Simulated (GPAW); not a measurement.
# Carbon nanotube (3, 3); one C replaced by O: one junction, three ways to compute it

The conductance of a carbon nanotube (3, 3); one C replaced by O at zero bias, for electrons of each energy, on one geometry (GPAW), by PBE and SZP basis; PBE and SZ basis; RPBE and SZP basis. SZ, SZP and DZP are atomic-orbital bases of growing size. The atoms stand where they were built, without relaxation. Both spins are treated alike.

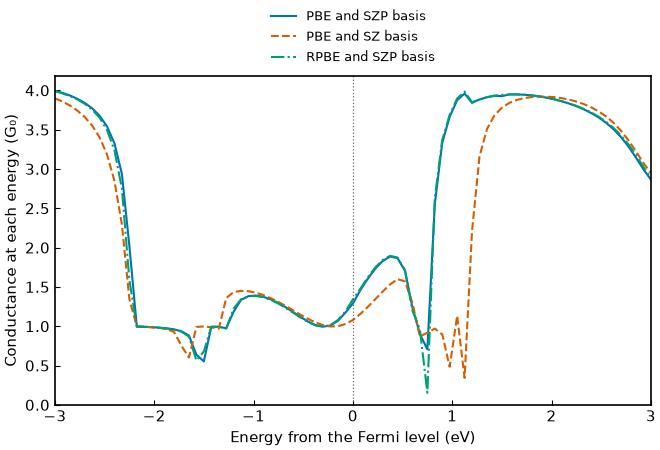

| run | conductance at the Fermi level (G₀ = 2e²/h) |
| --- | --- |
| PBE and SZP basis | 1.29 |
| PBE and SZ basis | 1.08 |
| RPBE and SZP basis | 1.34 |

At the Fermi level the conductances lie within 25 % of each other. The largest difference from the first one anywhere in the window is 3.6 G₀. Peaks and dips narrower than the step between energies can be missed or misdrawn.

Measured cost of this study's runs, whether or not they are used above (GPAW, transmission, C143O, 144 atoms, k-mesh 1×1×3, transverse mesh 1×1), all on 1 thread of Arm Neoverse V1, shared host:

| level | basis | wall time |
| --- | --- | --- |
| PBE, LCAO | szp(dzp) | 24 min |
| PBE, LCAO | sz(dzp) | 4.5 min |
| RPBE, LCAO | szp(dzp) | 24 min |
